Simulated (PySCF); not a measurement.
F₆Si₆ (Si6F6 prismane)

```yaml
atoms:
  - { symbol: Si, position_ang: [-0.7601, 1.5452, -0.5858] }
  - { symbol: F, position_ang: [-1.5061, 2.9087, -1.0633] }
  - { symbol: Si, position_ang: [0.4055, -0.1951, -1.7695] }
  - { symbol: F, position_ang: [0.7668, -0.4205, -3.3392] }
  - { symbol: Si, position_ang: [1.5148, 1.0172, -0.0097] }
  - { symbol: F, position_ang: [2.8782, 1.9032, 0.0070] }
  - { symbol: Si, position_ang: [0.7621, -0.5719, 1.5769] }
  - { symbol: F, position_ang: [1.4775, -1.0467, 2.9579] }
  - { symbol: Si, position_ang: [-1.5150, -0.0469, 1.0024] }
  - { symbol: F, position_ang: [-2.8988, -0.0259, 1.8560] }
  - { symbol: Si, position_ang: [-0.3515, -1.7839, -0.1836] }
  - { symbol: F, position_ang: [-0.6579, -3.3662, -0.3980] }
```

Geometry: PBE0-D3(BJ)/def2-SVP.

All numbers below come from PBE0/pcSseg-1, SCF density, gas phase, non-relativistic in PySCF 2.14.0.

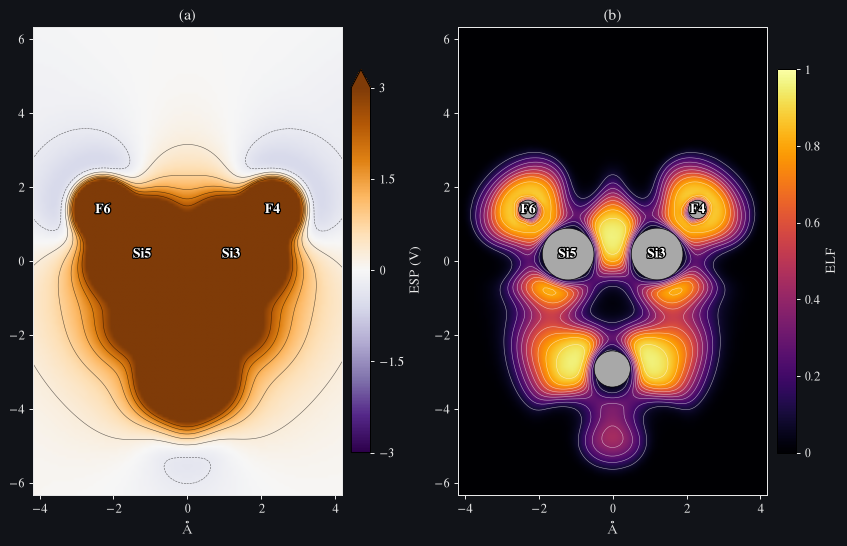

Figure 1. (a) electrostatic potential; (b) ELF on the plane of atoms Si3, Si5 and F6. Grey discs cover the atomic cores in the ELF map.

Question: Read the bonding off the picture.

Answer: The section cuts through Si and F sites.
Si–F (1.63 Å): the ELF peaks at about 0.85 in the valence shell of F, 0.6 Å from its nucleus, and is about 0.50 at the midpoint.
Si–Si (2.41 Å): the ELF peaks at about 0.90 between the atoms: localised, covalent bonding.
The ELF also peaks beside F6 and F4, away from the bonds: lone-pair regions.
In this plane, outside the dense part of the molecule, the potential is most negative (−0.6 V) near F4 and F6.

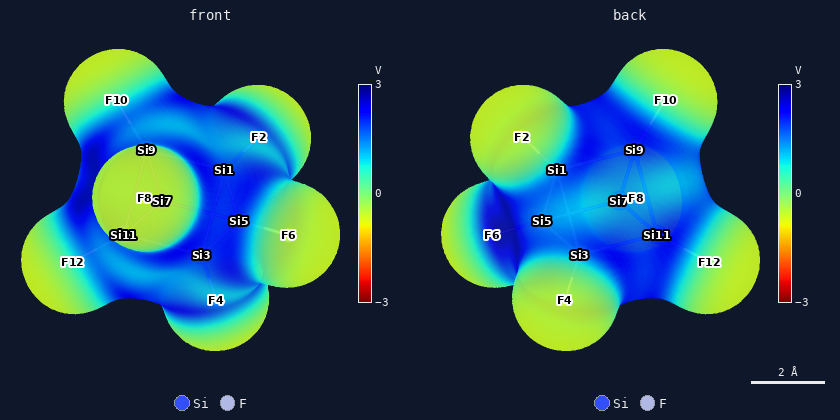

Figure 2. The molecular electrostatic potential painted on the density surface at 0.004 e/bohr³, seen from the front and from behind; the colour scale runs from red (negative) to blue (positive).

Question: Which sites attract a positive test charge, and which a negative one?

Answer: A positive charge is drawn to the negative regions and a negative charge to the positive ones. The most negative region (about −0.6 V) lies over the F atoms, the most positive (about +2.7 V) over the Si atoms.

Question: What dipole moment does the calculation give?

Answer: Its dipole moment is zero.

Run time: the PBE0/pcSseg-1 NMR shielding run behind this (12 atoms in its input) took 69 s of wall time on 2 threads of Intel Xeon Platinum 8488C, with a peak memory of 2.3 GiB. The host was shared with other jobs.
